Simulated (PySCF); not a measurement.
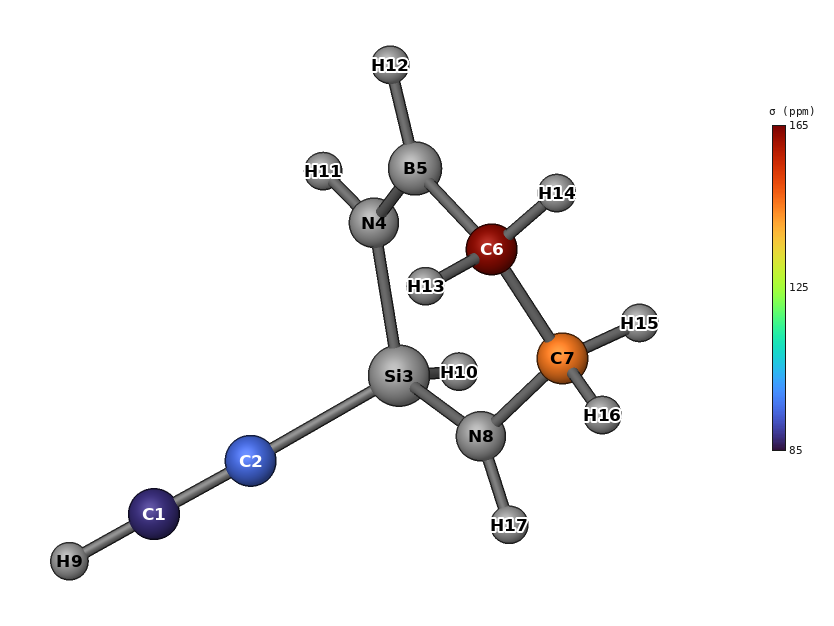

Atoms are coloured by their isotropic NMR shieldings (C only, the others grey). The computed structure is the end point of a GFN2-xTB optimisation. No frequency run is at hand to confirm it as a minimum. Level of theory: GIAO PBE0/pcSseg-1 NMR shielding, non-relativistic, gas phase (PySCF 2.14.0).

Give the isotropic NMR shieldings of the C atoms atom by atom.

```tsv
atom	σ (ppm)
C1	88.2
C2	95.1
C6	162.6
C7	145.3
```

The geometry is semi-empirical. Around B, Si such bond lengths and angles can be off by a tenth of an ångström or more and by several degrees, and values that hang on the shape move with them.

The PBE0/pcSseg-1 NMR shielding run behind this (17 atoms in its input) took 70 s of wall time on one thread of Arm Neoverse N1, with a peak memory of 0.89 GiB. The host was shared, so the time is rough.
